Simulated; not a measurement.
# Layer-resolved density of states of Se/Zr(0001)

The density of states of Se/Zr(0001), projected onto the atoms of each layer (PBE, 6 × 6 k-points in the plane). Symbols along the top name the layers, the dashed line is the Fermi level. The brightest or darkest 1 % of values share one colour.

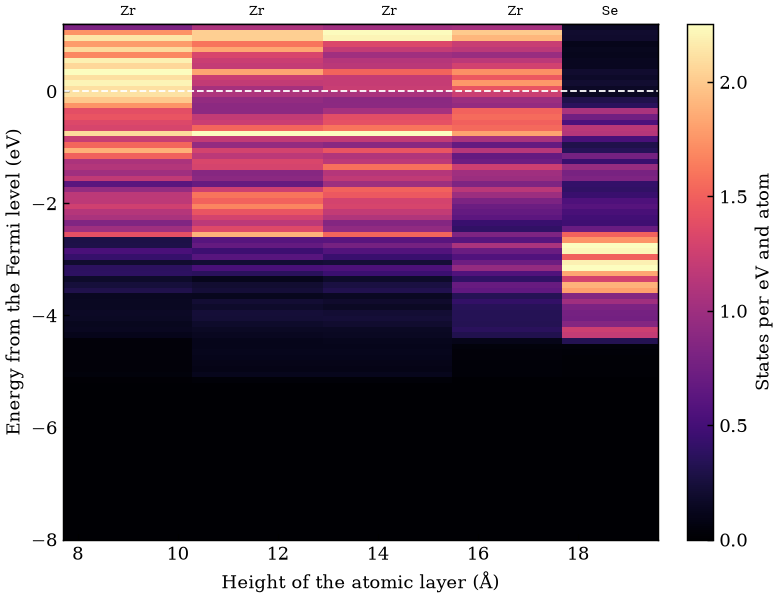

The filled Se states in this window gather around −2.9 eV: 54 % of them lie within 0.75 eV of it. Within 1 eV of the Fermi level the Zr layer at 9.0 Å has the most states, 1.88 per eV and atom, and the Se layer at 18.6 Å the fewest, 0.39. There is one Se atom to 18.1 Å² of surface. Se sits on the upper face alone, in fcc hollows; whether it would rather sit elsewhere isn't told here. The lower face is bare. Only some of the empty bands were computed, so the map stops below the last of them and may lack states near its top.

Measured cost: 5.9 min on 4 threads of Arm Neoverse V2, shared host (relaxation of atoms and DOS, PBE, Zr8Se, 18 atoms, k-mesh 6×6×1, cutoff 420 eV).
